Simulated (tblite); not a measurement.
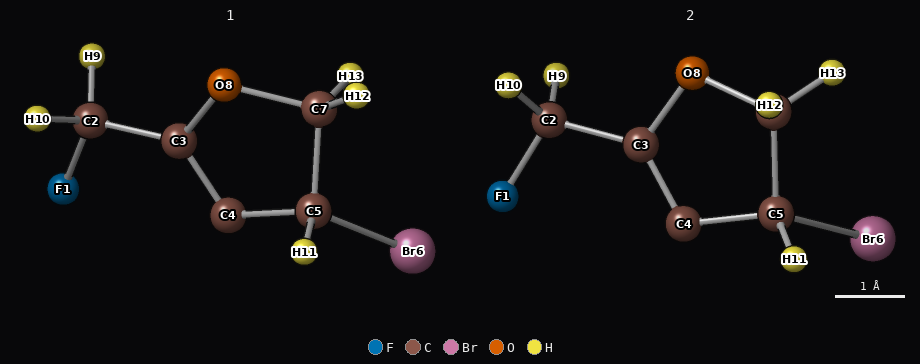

Two geometries of C$_{5}$H$_{5}$BrFO (multiplicity 2), drawn at one scale. One is the start of a relaxation, the other its converged end. Style: ball-and-stick. Shown at a tilt.

Theory: tblite, GFN2-xTB geometry optimisation, gas phase. 

Q: Which of the two is the end point?

A: Structure 2 is the relaxed one. The largest move after the best rigid fit is that of H12, 0.74 Å. By element the largest moves are H 0.74 Å, O 0.60 Å, F 0.59 Å, Br 0.39 Å, C 0.27 Å. Some distances before and after: C5–Br6 1.915 → 2.006 Å, C4–C5 1.503 → 1.463 Å, F1–C2 1.399 → 1.364 Å, C3–O8 1.408 → 1.379 Å. Among the angles between lasting bonds that change: Br6–C5–H11 114.1° → 103.6°, C2–C3–O8 125.6° → 116.0°, C2–C3–C4 124.8° → 132.2°. Over 87 geometry steps the energy falls by 52.3 kJ/mol.

Cost: a run of the GFN2-xTB geometry optimisation behind this (13 atoms in its input) needed 1.4 s of wall time on one thread of AMD EPYC, with a peak memory of 0.18 GiB. The host was shared with other jobs, which can slow a run.
